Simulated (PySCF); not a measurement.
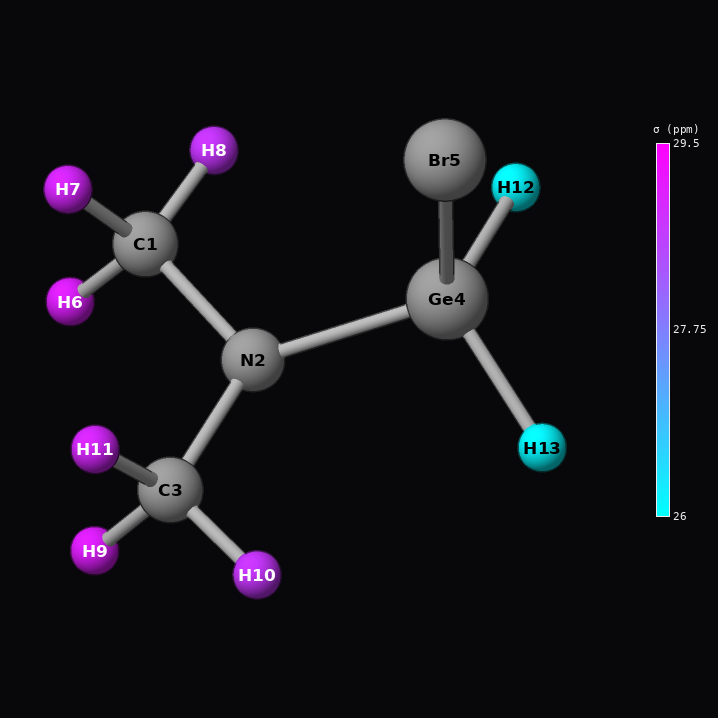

Atoms are coloured by their isotropic NMR shieldings (H only, the others grey). The computed structure is the end point of a GFN2-xTB optimisation. No frequency run is at hand to confirm it as a minimum. Properties computed with GIAO PBE0/pcSseg-1 NMR shielding, non-relativistic, gas phase (PySCF 2.14.0).

Which H atom is the most shielded (lowest chemical shift)?

Answer. H6, H9 (29.06 to 29.07 ppm).

Which H atom is the least shielded (highest chemical shift)?

Answer. H12, H13 (26.10 ppm).

How wide is the range of H shifts?

Answer. 2.97 ppm.

List the isotropic NMR shieldings of the H atoms.

```json
{"atom": "H6", "σ (ppm)": "29.06"}
{"atom": "H7", "σ (ppm)": "28.96"}
{"atom": "H8", "σ (ppm)": "28.75"}
{"atom": "H9", "σ (ppm)": "29.07"}
{"atom": "H10", "σ (ppm)": "28.74"}
{"atom": "H11", "σ (ppm)": "28.95"}
{"atom": "H12", "σ (ppm)": "26.10"}
{"atom": "H13", "σ (ppm)": "26.10"}
```

The geometry is semi-empirical. Around Br, Ge such bond lengths and angles can be off by a tenth of an ångström or more and by several degrees, and values that hang on the shape move with them.

Run time: the PBE0/pcSseg-1 NMR shielding run behind this (13 atoms in its input) took 50 s of wall time on one thread of Arm Neoverse N1, with a peak memory of 0.77 GiB. The host was shared, so the time is rough.
